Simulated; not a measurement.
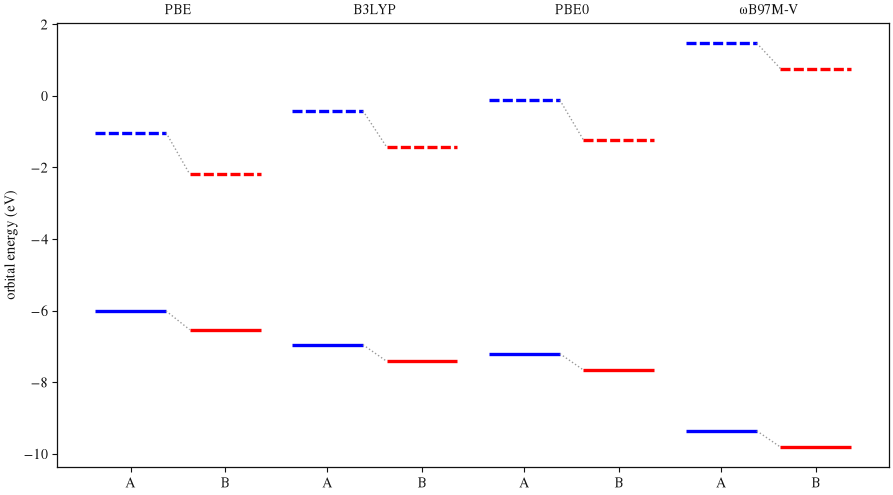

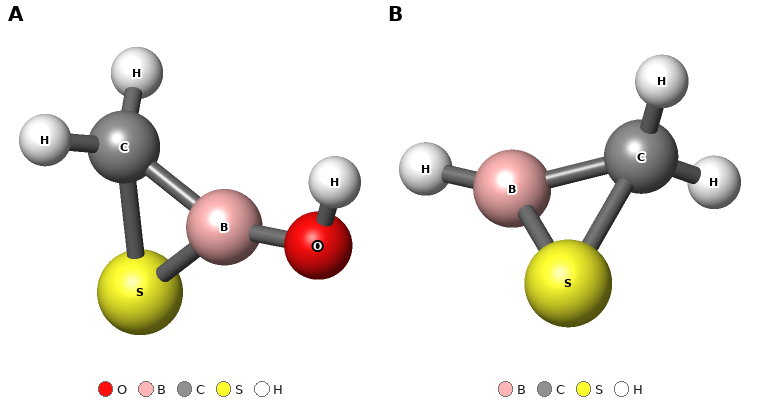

One change: A, CH₃BOS (SMILES OB1CS1), becomes B, CH₃BS (SMILES B1CS1). OH on B is replaced by H. HOMO (solid) and LUMO (dashed) computed in def2-TZVPP at PBE0-D4/def2-TZVP geometries, both minima by their frequencies, gas phase. Empty levels above zero depend strongly on the basis.

What does the change do to HOMO and LUMO?

PBE: the HOMO falls by 0.52 eV, the LUMO falls by 1.16 eV, and the separation goes from 4.98 to 4.35 eV. B3LYP: the HOMO falls by 0.46 eV, the LUMO falls by 1.01 eV, and the separation goes from 6.53 to 5.99 eV. PBE0: the HOMO falls by 0.46 eV, the LUMO falls by 1.12 eV, and the separation goes from 7.08 to 6.43 eV. ωB97M-V: the HOMO falls by 0.45 eV, the LUMO falls by 0.71 eV, and the separation goes from 10.83 to 10.57 eV.

Do the functionals agree on the effect?

They agree on the direction for both levels; the HOMO shift lies between −0.52 and −0.45 eV and the LUMO shift between −1.16 and −0.71 eV, while the separations themselves differ by up to 6.2 eV between functionals.
